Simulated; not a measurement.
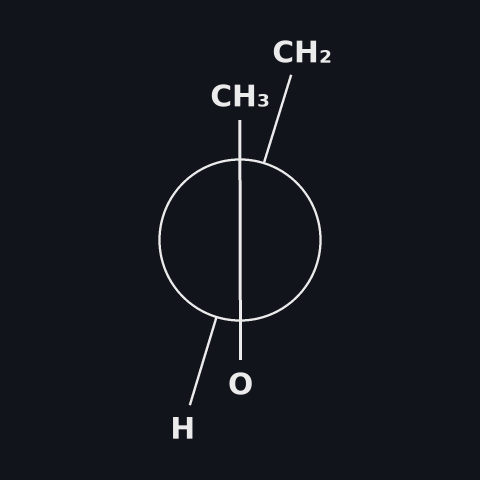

A Newman projection along the C–C bond, carbon in front; angles are drawn as computed, but eclipsed bonds slightly apart. The geometry was computed by an optimisation with PBE-D4/def2-SVP. No frequency run is at hand to confirm it as a minimum.

Q: Which molecule is it?

A: C4H6O, C=CC(C)=O

Q: What is the torsion angle from the front O to the back CH2? The sign is positive where the front bond must turn clockwise to cover the back bond.

A: 180°, antiperiplanar (anti).

A run of the calculation behind this (11 atoms in its input) took 7 s of wall time on 4 threads of Arm Neoverse V1. The host was shared, and the program was a development build.
